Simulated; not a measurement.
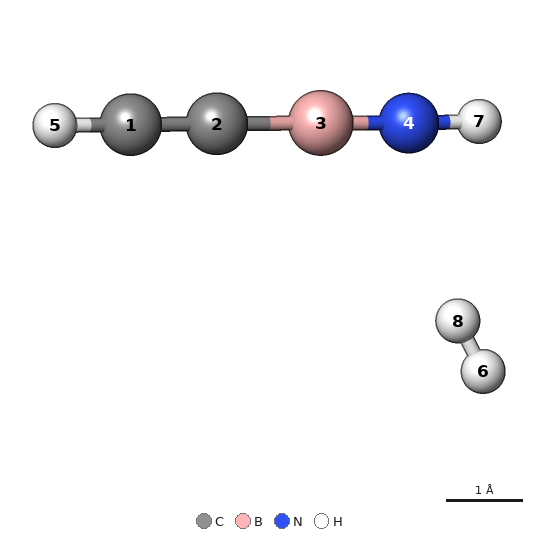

The atoms are numbered. The geometry was computed by an optimisation with PBE-D4/def2-SVP. No frequency run is at hand to confirm it as a minimum.

> What is the geometry at B3?

B3 has 2 neighbours (C2 at 1.48, N4 at 1.26 Å); the arrangement is linear.

> How are the neighbours of atom 4 arranged?

N4 has 2 neighbours (B3 at 1.26, H7 at 1.01 Å); the arrangement is linear.

> How are the neighbours of atom 2 arranged?

C2 has 2 neighbours (C1 at 1.23, B3 at 1.48 Å); the arrangement is linear.

> How are the neighbours of atom 1 arranged?

C1 has 2 neighbours (C2 at 1.23, H5 at 1.08 Å); the arrangement is linear.

Timing: a run of the calculation behind this (8 atoms in its input) took 34 s on 2 threads of Intel Xeon Platinum 8259CL. The host was shared, and the program was a development build.
